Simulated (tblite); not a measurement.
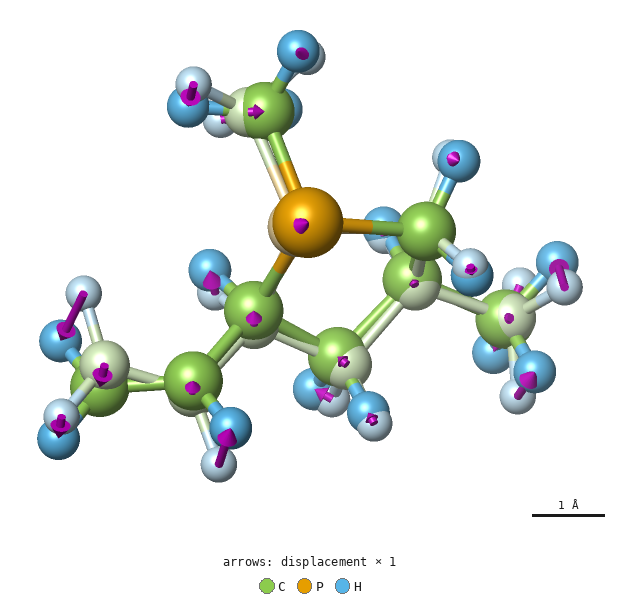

A relaxation of C₈H₁₅P. The starting structure is drawn faded, the final one solid; purple arrows show the displacements, at their true length. The two geometries are superimposed by the best rigid fit.

Style: ball-and-stick. Shown at a tilt.

Theory: tblite, GFN2-xTB geometry optimisation, gas phase. 

Question: Atoms of which element are displaced furthest, and by how much?

Answer: Hydrogen: up to 1.03 Å, against 0.43 Å for carbon.

Question: What happened in the run?

Answer: The largest move after the best rigid fit is that of an H atom, 1.03 Å. By element the largest moves are H 1.03 Å, C 0.43 Å, P 0.34 Å. Near-neighbour distances that change, for instance: C–H 1.130 → 1.089 Å, C–C 1.491 → 1.531 Å, C–P 1.870 → 1.902 Å, C–H 1.104 → 1.083 Å. Among the angles between lasting bonds that change: C–P–C 109.5° → 98.0°, H–C–H 125.5° → 116.2°, C–C–P 99.1° → 108.2°. Among other motions, torsion angles change about C–C by about 55°, C–C by about 45°, C–P by about 45°. The energy falls by 103.4 kJ/mol in 139 geometry steps. The run took 3.9 s on 1 thread of AMD EPYC (shared host).
